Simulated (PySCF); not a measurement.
**H8P2SSi2: core binding energies at several levels of theory**

How much do the core binding energies of H8P2SSi2 (`[SiH3]S[SiH](P)P`) depend on the level of theory, and what does each level cost?

Programs: PySCF 2.14.0, with density-fitted response routines of our own. Each step states its level of theory. These are calculated values for one molecule in the gas phase, unless marked as measured. Atoms count from 0, in the outputs and in this text.

## 1. Starting geometry

13 atoms, charge 0, multiplicity 1; geometry from: GFN2-xTB. The atoms were then displaced at random by about 0.01 Å, so the start is not that level's minimum.

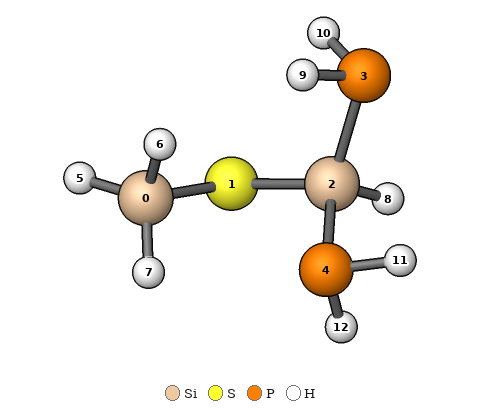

As it starts; silicon light orange, sulfur yellow, phosphorus orange, hydrogen white, atoms numbered.

## 2. Optimising the geometry at PBE0-D3(BJ)/def2-SVP

What the job is given:

```
{"job": {"xc": "PBE0", "basis": "def2-SVP", "d3": "d3bj", "grid": 1, "shake": 0.01, "kind": "geom"}, "charge": 0, "multiplicity": 1}
Si    -1.874150    -1.292320    -0.491440
S     -0.570550    -0.185320    -1.800660
Si     0.962980     0.575300    -0.497050
P      0.465200     2.475040     0.604410
P      1.539830    -0.979990     1.038570
H     -3.053240    -1.476380    -1.350850
H     -2.176840    -0.419770     0.655600
H     -1.202510    -2.486340    -0.095680
H      2.026500     0.920240    -1.436850
H     -0.548450     1.873480     1.398640
H     -0.495250     2.884840    -0.328960
H      2.609700    -0.227490     1.534860
H      2.322600    -1.678170     0.175340
```

Run with:

```
$ OMP_NUM_THREADS=1 python probes_run.py task.json out
```

One launch serves the whole session: the jobs run in the order shown.

Output:

```text
step   0  E = -1663.58995024  max force = 0.027982
step   1  E = -1663.59722096  max force = 0.006201
step   2  E = -1663.59759186  max force = 0.001435
step   3  E = -1663.59767810  max force = 0.000595
step   4  E = -1663.59775155  max force = 0.001272
step   5  E = -1663.59783331  max force = 0.001682
step   6  E = -1663.59786977  max force = 0.000975
step   7  E = -1663.59789266  max force = 0.000363
step   8  E = -1663.59790468  max force = 0.000626
step   9  E = -1663.59791141  max force = 0.000843
step  10  E = -1663.59791030  max force = 0.000535
step  11  E = -1663.59790751  max force = 0.000227
step  12  E = -1663.59790458  max force = 0.000316
step  13  E = -1663.59790282  max force = 0.000397
step  14  E = -1663.59790247  max force = 0.000250
optimisation converged
```

It took 2.4 min on 1 thread of Intel Xeon at 2.70GHz, shared host; peak memory 0.58 GiB.

Along the way:

```csv
step,energy from step 0 (eV),largest force component (eV/Å)
0,0.0000,1.4389
1,-0.1978,0.3189
2,-0.2079,0.0738
3,-0.2103,0.0306
4,-0.2123,0.0654
5,-0.2145,0.0865
6,-0.2155,0.0501
7,-0.2161,0.0187
8,-0.2165,0.0322
9,-0.2166,0.0433
10,-0.2166,0.0275
11,-0.2165,0.0117
12,-0.2164,0.0162
13,-0.2164,0.0204
14,-0.2164,0.0129
```

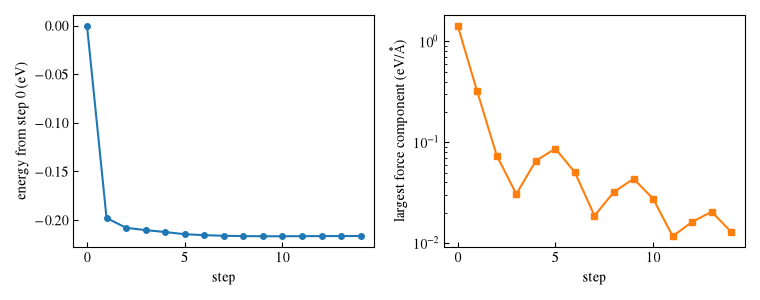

Energy and largest force along the relaxation.

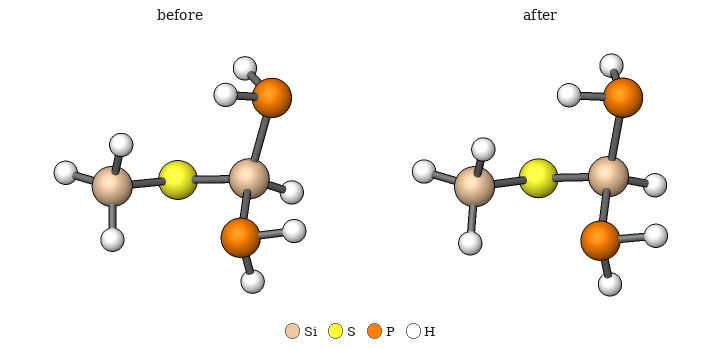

The geometry before (left) and after (right).

Close pairs (by a distance rule), those that changed most:

```csv
bond,before (Å),after (Å),change (Å)
P4–H12,1.358,1.428,+0.069
Si0–H7,1.426,1.491,+0.065
Si2–H8,1.461,1.492,+0.032
P4–H11,1.399,1.429,+0.030
P3–H10,1.401,1.428,+0.028
Si0–H6,1.473,1.493,+0.021
Si0–H5,1.471,1.490,+0.019
Si2–P3,2.252,2.263,+0.011
```

The end geometry stands in the next job.

```csv
at the end point,value
point group (found at 0.08 Å tolerance),C1
"rotational constants (GHz, main isotopes)","1.596, 1.075, 0.847"
dipole moment (D),0.41
```

## 3. X-ray photoelectron lines: SCAN, X2C

What the job is given:

```
{"job": {"kind": "xps"}, "charge": 0, "multiplicity": 1}
Si    -1.680074    -1.342192    -0.576102
S     -0.437504    -0.210350    -1.924026
Si     1.062040     0.540895    -0.569809
P      0.419187     2.268334     0.742515
P      1.709701    -1.105818     0.845827
H     -2.961573    -1.559336    -1.304452
H     -1.932379    -0.576715     0.681110
H     -1.064512    -2.656738    -0.234592
H      2.149182     1.035529    -1.464501
H     -0.761494     1.600482     1.190272
H     -0.246320     2.941243    -0.327452
H      2.843509    -0.364418     1.300931
H      2.435943    -1.813726    -0.159281
```

Level: delta-SCF UKS SCAN, pcX-2 on the ionised atom, pcseg-1 elsewhere, spin-free X2C.

Output:

```text
ground state, core basis on atom 0 (Si), 172 functions
  cycle   1  E = -1668.35143139  |g| = 3.18e-01
  cycle   2  E = -1668.32705777  |g| = 4.15e-01
  cycle   3  E = -1668.38416155  |g| = 6.18e-02
  cycle   4  E = -1668.38527869  |g| = 2.95e-02
  cycle   5  E = -1668.38559507  |g| = 5.57e-03
  cycle   6  E = -1668.38560880  |g| = 2.07e-03
  cycle   7  E = -1668.38561085  |g| = 7.66e-04
  cycle   8  E = -1668.38561132  |g| = 1.76e-04
  E(ground) = -1668.46434918 Eh
hole in Si 1s of atom 0
  cycle   1  E = -1599.42924795  |g| = 4.35e+00
  cycle   2  E = -1596.69432980  |g| = 2.90e+00
  cycle   3  E = -1586.37953432  |g| = 2.94e+00
  cycle   4  E = -1600.28825676  |g| = 5.35e-01
  cycle   5  E = -1600.15334966  |g| = 7.04e-01
  cycle   6  E = -1600.48555851  |g| = 1.22e-01
  cycle   7  E = -1600.49452348  |g| = 6.38e-02
  cycle   8  E = -1600.49754563  |g| = 1.95e-02
  cycle   9  E = -1600.49782340  |g| = 4.28e-03
  cycle  10  E = -1600.49783506  |g| = 2.01e-03
  cycle  11  E = -1600.49783545  |g| = 4.93e-04
  E(ion) = -1600.58540205 Eh   <S^2> = 0.7528   hole on atom = 1.000   binding energy = 1847.080 eV
hole in Si 2p of atom 0
  cycle   1  E = -1664.08817474  |g| = 1.23e+00
  cycle   2  E = -1662.42331401  |g| = 1.81e+00
  cycle   3  E = -1664.19707279  |g| = 5.06e-01
  cycle   4  E = -1664.40152555  |g| = 1.75e-01
  cycle   5  E = -1664.41884588  |g| = 7.37e-02
  cycle   6  E = -1664.42245375  |g| = 2.39e-02
  cycle   7  E = -1664.42284439  |g| = 7.24e-03
  cycle   8  E = -1664.42287397  |g| = 3.40e-03
  cycle   9  E = -1664.42287790  |g| = 1.06e-03
  cycle  10  E = -1664.42287849  |g| = 3.11e-04
  E(ion) = -1664.51376825 Eh   <S^2> = 0.7525   hole on atom = 1.003   binding energy = 107.501 eV
  2p3/2 = 107.255 eV   2p1/2 = 107.880 eV
ground state, core basis on atom 1 (S), 172 functions
  cycle   1  E = -1668.43757166  |g| = 4.05e-01
  cycle   2  E = -1668.43732216  |g| = 4.88e-02
  cycle   3  E = -1668.43635167  |g| = 7.41e-02
  cycle   4  E = -1668.43808709  |g| = 6.47e-03
  cycle   5  E = -1668.43809195  |g| = 2.68e-03
  cycle   6  E = -1668.43809762  |g| = 3.20e-04
  E(ground) = -1668.54390802 Eh
hole in S 1s of atom 1
  cycle   1  E = -1576.20118014  |g| = 5.08e+00
  cycle   2  E = -1575.26922056  |g| = 2.58e+00
  cycle   3  E = -1568.67989274  |g| = 2.55e+00
  cycle   4  E = -1577.30747480  |g| = 4.09e-01
  cycle   5  E = -1577.42236768  |g| = 1.64e-01
  cycle   6  E = -1577.43800176  |g| = 7.85e-02
  cycle   7  E = -1577.44218089  |g| = 1.37e-02
  cycle   8  E = -1577.44227525  |g| = 8.14e-03
  cycle   9  E = -1577.44232160  |g| = 2.12e-03
  cycle  10  E = -1577.44232465  |g| = 4.72e-04
  E(ion) = -1577.53848319 Eh   <S^2> = 0.7512   hole on atom = 1.000   binding energy = 2476.384 eV
hole in S 2p of atom 1
  cycle   1  E = -1661.75865335  |g| = 1.53e+00
  cycle   2  E = -1660.95287650  |g| = 1.65e+00
  cycle   3  E = -1662.00712691  |g| = 5.16e-01
  cycle   4  E = -1662.19207124  |g| = 2.02e-01
  cycle   5  E = -1662.21798322  |g| = 9.10e-02
  cycle   6  E = -1662.22323105  |g| = 2.21e-02
  cycle   7  E = -1662.22349901  |g| = 9.08e-03
  cycle   8  E = -1662.22355674  |g| = 1.46e-03
  cycle   9  E = -1662.22356120  |g| = 6.65e-04
  cycle  10  E = -1662.22356122  |g| = 2.50e-04
  E(ion) = -1662.33545575 Eh   <S^2> = 0.7534   hole on atom = 1.001   binding energy = 168.941 eV
  2p3/2 = 168.645 eV   2p1/2 = 169.880 eV
ground state, core basis on atom 2 (Si), 172 functions
  cycle   1  E = -1668.38717122  |g| = 2.87e-01
  cycle   2  E = -1668.38700777  |g| = 4.33e-02
  cycle   3  E = -1668.38640388  |g| = 5.46e-02
  cycle   4  E = -1668.38738696  |g| = 9.70e-03
  cycle   5  E = -1668.38741872  |g| = 1.22e-03
  cycle   6  E = -1668.38742018  |g| = 1.49e-04
  E(ground) = -1668.46512243 Eh
hole in Si 1s of atom 2
  cycle   1  E = -1599.41883040  |g| = 4.35e+00
  cycle   2  E = -1598.57370892  |g| = 2.54e+00
  cycle   3  E = -1598.97502804  |g| = 1.36e+00
  cycle   4  E = -1600.33436822  |g| = 4.93e-01
  cycle   5  E = -1600.50408128  |g| = 7.67e-02
  cycle   6  E = -1600.50623873  |g| = 2.98e-02
  cycle   7  E = -1600.50672696  |g| = 1.55e-02
  cycle   8  E = -1600.50688457  |g| = 3.98e-03
  cycle   9  E = -1600.50689274  |g| = 2.14e-03
  cycle  10  E = -1600.50689602  |g| = 5.36e-04
  cycle  11  E = -1600.50689556  |g| = 2.79e-04
  E(ion) = -1600.59369430 Eh   <S^2> = 0.7529   hole on atom = 1.000   binding energy = 1846.876 eV
hole in Si 2p of atom 2
  cycle   1  E = -1664.07980342  |g| = 1.25e+00
  cycle   2  E = -1663.22723487  |g| = 1.59e+00
  cycle   3  E = -1664.26056059  |g| = 4.77e-01
  cycle   4  E = -1664.41512310  |g| = 1.56e-01
  cycle   5  E = -1664.43137492  |g| = 3.49e-02
  cycle   6  E = -1664.43206453  |g| = 1.71e-02
  cycle   7  E = -1664.43227276  |g| = 4.97e-03
  cycle   8  E = -1664.43229326  |g| = 1.76e-03
  cycle   9  E = -1664.43229118  |g| = 4.52e-04
  E(ion) = -1664.52206236 Eh   <S^2> = 0.7526   hole on atom = 1.002   binding energy = 107.296 eV
  2p3/2 = 107.064 eV   2p1/2 = 107.688 eV
ground state, core basis on atom 3 (P), 172 functions
  cycle   1  E = -1668.40470534  |g| = 3.40e-01
  cycle   2  E = -1668.40438991  |g| = 4.67e-02
  cycle   3  E = -1668.40350868  |g| = 7.00e-02
  cycle   4  E = -1668.40518755  |g| = 5.99e-03
  cycle   5  E = -1668.40519742  |g| = 3.14e-03
  cycle   6  E = -1668.40519770  |g| = 3.81e-04
  E(ground) = -1668.49479968 Eh
hole in P 1s of atom 3
  cycle   1  E = -1588.23846761  |g| = 4.72e+00
  cycle   2  E = -1584.92965366  |g| = 2.88e+00
  cycle   3  E = -1575.11399924  |g| = 2.80e+00
  cycle   4  E = -1589.32075242  |g| = 3.41e-01
  cycle   5  E = -1589.29378102  |g| = 3.99e-01
  cycle   6  E = -1589.39592882  |g| = 7.40e-02
  cycle   7  E = -1589.39877161  |g| = 4.43e-02
  cycle   8  E = -1589.40002028  |g| = 8.92e-03
  cycle   9  E = -1589.40006578  |g| = 4.50e-03
  cycle  10  E = -1589.40007890  |g| = 8.76e-04
  cycle  11  E = -1589.40007988  |g| = 3.20e-04
  E(ion) = -1589.49039517 Eh   <S^2> = 0.7520   hole on atom = 1.000   binding energy = 2149.819 eV
hole in P 2p of atom 3
  cycle   1  E = -1662.97541952  |g| = 1.38e+00
  cycle   2  E = -1660.21843506  |g| = 2.08e+00
  cycle   3  E = -1662.90066546  |g| = 7.37e-01
  cycle   4  E = -1663.35551721  |g| = 1.87e-01
  cycle   5  E = -1663.36492359  |g| = 1.25e-01
  cycle   6  E = -1663.37575769  |g| = 3.84e-02
  cycle   7  E = -1663.37670925  |g| = 1.43e-02
  cycle   8  E = -1663.37685259  |g| = 4.22e-03
  cycle   9  E = -1663.37686553  |g| = 1.46e-03
  cycle  10  E = -1663.37686656  |g| = 7.26e-04
  cycle  11  E = -1663.37686918  |g| = 4.15e-04
  E(ion) = -1663.47727362 Eh   <S^2> = 0.7538   hole on atom = 1.002   binding energy = 136.534 eV
  2p3/2 = 136.299 eV   2p1/2 = 137.190 eV
```

Run time: 71 s. Hardware: 1 thread of Intel Xeon at 2.70GHz, shared host; peak memory 0.65 GiB.

The holes in one table. −ε is the ground-state orbital energy:

```csv
hole,stands for,environment,ΔSCF (eV; 2p as the shell's mean),−ε (eV),⟨S²⟩
Si1s on Si0,Si0,"silicon bonded to S, 3 H",1847.08,1794.2,0.753
Si2p on Si0,Si0,"silicon bonded to S, 3 H",107.46,97.0,0.752
S1s on S1,S1,sulfur bonded to 2 Si,2476.38,2414.9,0.751
S2p on S1,S1,sulfur bonded to 2 Si,169.06,158.0,0.753
Si1s on Si2,Si2,"silicon bonded to 2 P, S, H",1846.88,1794.5,0.753
Si2p on Si2,Si2,"silicon bonded to 2 P, S, H",107.27,97.3,0.753
P1s on P3,"P3, P4","phosphorus bonded to Si, 2 H",2149.82,2092.9,0.752
P2p on P3,"P3, P4","phosphorus bonded to Si, 2 H",136.60,125.9,0.754
```

Each hole run stands for the others of its class of like atoms.

With the spin-orbit splitting: Si0 2p3/2 107.26, 2p1/2 107.88 eV; S1 2p3/2 168.65, 2p1/2 169.88 eV; Si2 2p3/2 107.06, 2p1/2 107.69 eV; P3 2p3/2 136.30, 2p1/2 137.19 eV. The table gives each 2p level as the mean over the whole 2p shell (two parts 2p3/2, one part 2p1/2), which differs a little from the single hole in the log.

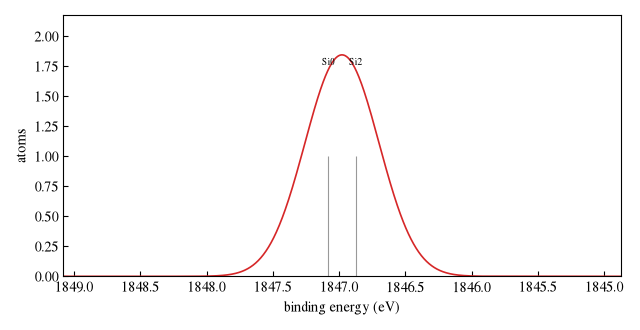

The Si1s photoelectron lines, weighted by the number of atoms. Lines are broadened to a width of 0.60 eV (Gaussian).

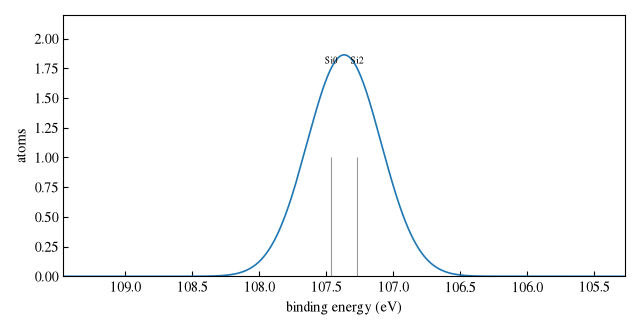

The Si2p photoelectron lines, weighted by the number of atoms. Lines are broadened to a width of 0.60 eV (Gaussian).

## 4. Core-electron binding energies: B3LYP, X2C

Same as in step 3 but for these lines:

```diff
@@ -1,2 +1,2 @@
-{"job": {"kind": "xps"}, "charge": 0, "multiplicity": 1}
+{"job": {"kind": "xps", "xc": "B3LYP"}, "charge": 0, "multiplicity": 1}
 Si    -1.680074    -1.342192    -0.576102
```

With the program's defaults for keys left out, this is: delta-SCF UKS B3LYP, pcX-2 on the ionised atom, pcseg-1 elsewhere, spin-free X2C.

Output:

```text
ground state, core basis on atom 0 (Si), 172 functions
  cycle   1  E = -1668.39373343  |g| = 2.76e-01
  cycle   2  E = -1668.38362143  |g| = 3.27e-01
  cycle   3  E = -1668.41933818  |g| = 3.68e-02
  cycle   4  E = -1668.41974221  |g| = 1.68e-02
  cycle   5  E = -1668.41984415  |g| = 2.00e-03
  cycle   6  E = -1668.41984727  |g| = 5.83e-04
  cycle   7  E = -1668.41984833  |g| = 2.26e-04
  E(ground) = -1668.41946519 Eh
hole in Si 1s of atom 0
  cycle   1  E = -1599.50380096  |g| = 4.39e+00
  cycle   2  E = -1599.00888889  |g| = 2.35e+00
  cycle   3  E = -1599.88353385  |g| = 9.59e-01
  cycle   4  E = -1600.51472110  |g| = 3.35e-01
  cycle   5  E = -1600.58345086  |g| = 1.09e-01
  cycle   6  E = -1600.59102363  |g| = 4.23e-02
  cycle   7  E = -1600.59234543  |g| = 1.03e-02
  cycle   8  E = -1600.59241353  |g| = 2.45e-03
  cycle   9  E = -1600.59241950  |g| = 5.14e-04
  cycle  10  E = -1600.59241950  |g| = 9.29e-05
  E(ion) = -1600.59199660 Eh   <S^2> = 0.7520   hole on atom = 1.000   binding energy = 1845.679 eV
hole in Si 2p of atom 0
  cycle   1  E = -1664.13267489  |g| = 1.23e+00
  cycle   2  E = -1663.79412706  |g| = 1.24e+00
  cycle   3  E = -1664.39770449  |g| = 3.08e-01
  cycle   4  E = -1664.46441705  |g| = 1.03e-01
  cycle   5  E = -1664.47055408  |g| = 4.32e-02
  cycle   6  E = -1664.47200058  |g| = 8.89e-03
  cycle   7  E = -1664.47205448  |g| = 1.71e-03
  cycle   8  E = -1664.47205684  |g| = 7.93e-04
  cycle   9  E = -1664.47205725  |g| = 2.15e-04
  E(ion) = -1664.47168268 Eh   <S^2> = 0.7531   hole on atom = 1.002   binding energy = 107.425 eV
  2p3/2 = 107.176 eV   2p1/2 = 107.796 eV
ground state, core basis on atom 1 (S), 172 functions
  cycle   1  E = -1668.48749047  |g| = 2.21e-01
  cycle   2  E = -1668.48757654  |g| = 3.73e-02
  cycle   3  E = -1668.48758808  |g| = 2.72e-02
  cycle   4  E = -1668.48777310  |g| = 5.26e-03
  cycle   5  E = -1668.48778243  |g| = 1.07e-03
  cycle   6  E = -1668.48778294  |g| = 1.46e-04
  E(ground) = -1668.48709443 Eh
hole in S 1s of atom 1
  cycle   1  E = -1576.33585984  |g| = 5.14e+00
  cycle   2  E = -1576.39684980  |g| = 2.29e+00
  cycle   3  E = -1576.85936682  |g| = 1.07e+00
  cycle   4  E = -1577.49645457  |g| = 3.12e-01
  cycle   5  E = -1577.55917190  |g| = 8.28e-02
  cycle   6  E = -1577.56339337  |g| = 3.30e-02
  cycle   7  E = -1577.56409134  |g| = 7.64e-03
  cycle   8  E = -1577.56412887  |g| = 8.03e-04
  cycle   9  E = -1577.56413019  |g| = 3.10e-04
  E(ion) = -1577.56341371 Eh   <S^2> = 0.7515   hole on atom = 1.000   binding energy = 2474.159 eV
hole in S 2p of atom 1
  cycle   1  E = -1661.84004905  |g| = 1.53e+00
  cycle   2  E = -1661.60316449  |g| = 1.36e+00
  cycle   3  E = -1662.22282783  |g| = 2.99e-01
  cycle   4  E = -1662.27942100  |g| = 1.31e-01
  cycle   5  E = -1662.29154199  |g| = 4.33e-02
  cycle   6  E = -1662.29266700  |g| = 5.85e-03
  cycle   7  E = -1662.29268891  |g| = 1.75e-03
  cycle   8  E = -1662.29269164  |g| = 2.32e-04
  E(ion) = -1662.29196912 Eh   <S^2> = 0.7520   hole on atom = 1.001   binding energy = 168.578 eV
  2p3/2 = 168.253 eV   2p1/2 = 169.477 eV
ground state, core basis on atom 2 (Si), 172 functions
  cycle   1  E = -1668.41992010  |g| = 1.63e-01
  cycle   2  E = -1668.41991687  |g| = 3.83e-02
  cycle   3  E = -1668.41987720  |g| = 3.11e-02
  cycle   4  E = -1668.42012627  |g| = 6.34e-03
  cycle   5  E = -1668.42013883  |g| = 3.28e-04
  E(ground) = -1668.41938431 Eh
hole in Si 1s of atom 2
  cycle   1  E = -1599.49179450  |g| = 4.39e+00
  cycle   2  E = -1599.09654856  |g| = 2.37e+00
  cycle   3  E = -1599.63481806  |g| = 1.14e+00
  cycle   4  E = -1600.48174914  |g| = 4.22e-01
  cycle   5  E = -1600.60265376  |g| = 4.68e-02
  cycle   6  E = -1600.60325305  |g| = 1.87e-02
  cycle   7  E = -1600.60348520  |g| = 7.15e-03
  cycle   8  E = -1600.60352492  |g| = 1.32e-03
  cycle   9  E = -1600.60352526  |g| = 3.57e-04
  E(ion) = -1600.60276080 Eh   <S^2> = 0.7522   hole on atom = 1.000   binding energy = 1845.384 eV
hole in Si 2p of atom 2
  cycle   1  E = -1664.12257895  |g| = 1.24e+00
  cycle   2  E = -1663.60983464  |g| = 1.41e+00
  cycle   3  E = -1664.38543244  |g| = 3.64e-01
  cycle   4  E = -1664.47485311  |g| = 1.07e-01
  cycle   5  E = -1664.48219895  |g| = 2.18e-02
  cycle   6  E = -1664.48253577  |g| = 6.04e-03
  cycle   7  E = -1664.48256151  |g| = 1.29e-03
  cycle   8  E = -1664.48256284  |g| = 5.70e-04
  cycle   9  E = -1664.48256165  |g| = 1.47e-04
  E(ion) = -1664.48177049 Eh   <S^2> = 0.7531   hole on atom = 1.002   binding energy = 107.148 eV
  2p3/2 = 106.914 eV   2p1/2 = 107.534 eV
ground state, core basis on atom 3 (P), 172 functions
  cycle   1  E = -1668.44773113  |g| = 1.92e-01
  cycle   2  E = -1668.44782795  |g| = 3.31e-02
  cycle   3  E = -1668.44784420  |g| = 2.02e-02
  cycle   4  E = -1668.44792890  |g| = 5.96e-03
  cycle   5  E = -1668.44794080  |g| = 6.95e-04
  cycle   6  E = -1668.44794050  |g| = 8.87e-05
  E(ground) = -1668.44725390 Eh
hole in P 1s of atom 3
  cycle   1  E = -1588.35429523  |g| = 4.76e+00
  cycle   2  E = -1586.90591532  |g| = 2.55e+00
  cycle   3  E = -1583.44146478  |g| = 2.31e+00
  cycle   4  E = -1589.46903506  |g| = 2.18e-01
  cycle   5  E = -1589.48163435  |g| = 1.88e-01
  cycle   6  E = -1589.50815938  |g| = 1.99e-02
  cycle   7  E = -1589.50839015  |g| = 8.54e-03
  cycle   8  E = -1589.50844290  |g| = 2.15e-03
  cycle   9  E = -1589.50844568  |g| = 6.25e-04
  cycle  10  E = -1589.50844659  |g| = 2.46e-04
  E(ion) = -1589.50779075 Eh   <S^2> = 0.7518   hole on atom = 1.000   binding energy = 2148.052 eV
hole in P 2p of atom 3
  cycle   1  E = -1663.04583247  |g| = 1.37e+00
  cycle   2  E = -1661.69084213  |g| = 1.66e+00
  cycle   3  E = -1663.17948921  |g| = 5.50e-01
  cycle   4  E = -1663.42875878  |g| = 1.14e-01
  cycle   5  E = -1663.43441622  |g| = 6.91e-02
  cycle   6  E = -1663.43771972  |g| = 1.67e-02
  cycle   7  E = -1663.43790959  |g| = 4.94e-03
  cycle   8  E = -1663.43792858  |g| = 1.21e-03
  cycle   9  E = -1663.43793119  |g| = 4.30e-04
  E(ion) = -1663.43726363 Eh   <S^2> = 0.7524   hole on atom = 1.002   binding energy = 136.329 eV
  2p3/2 = 136.093 eV   2p1/2 = 136.978 eV
```

It took 2.1 min on 1 thread of Intel Xeon at 2.70GHz, shared host; peak memory 0.81 GiB.

Binding energies by hole, beside the orbital energy of the ground state; the difference holds orbital relaxation and, for a density functional, its self-interaction error:

```csv
hole,stands for,environment,ΔSCF (eV; 2p as the shell's mean),−ε (eV),⟨S²⟩
Si1s on Si0,Si0,"silicon bonded to S, 3 H",1845.68,1803.7,0.752
Si2p on Si0,Si0,"silicon bonded to S, 3 H",107.38,99.5,0.753
S1s on S1,S1,sulfur bonded to 2 Si,2474.16,2425.0,0.752
S2p on S1,S1,sulfur bonded to 2 Si,168.66,160.2,0.752
Si1s on Si2,Si2,"silicon bonded to 2 P, S, H",1845.38,1804.0,0.752
Si2p on Si2,Si2,"silicon bonded to 2 P, S, H",107.12,99.8,0.753
P1s on P3,"P3, P4","phosphorus bonded to Si, 2 H",2148.05,2102.4,0.752
P2p on P3,"P3, P4","phosphorus bonded to Si, 2 H",136.39,128.1,0.752
```

Each hole run stands for the others of its class of like atoms.

With the spin-orbit splitting: Si0 2p3/2 107.18, 2p1/2 107.80 eV; S1 2p3/2 168.25, 2p1/2 169.48 eV; Si2 2p3/2 106.91, 2p1/2 107.53 eV; P3 2p3/2 136.09, 2p1/2 136.98 eV. The table gives each 2p level as the mean over the whole 2p shell (two parts 2p3/2, one part 2p1/2), which differs a little from the single hole in the log.

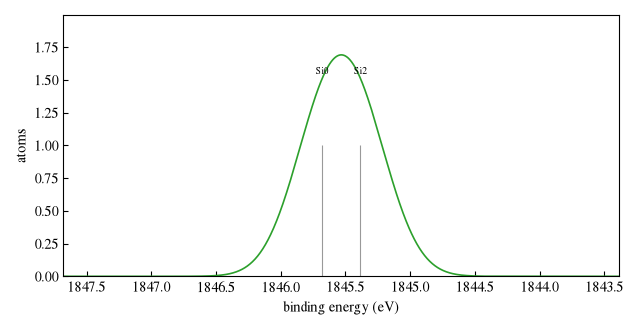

The Si1s photoelectron lines, weighted by the number of atoms. Lines are broadened to a width of 0.60 eV (Gaussian).

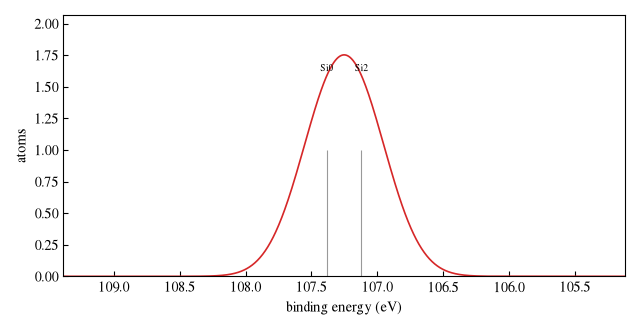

The Si2p photoelectron lines, weighted by the number of atoms. Lines are broadened to a width of 0.60 eV (Gaussian).

[end of part 1 of 4]
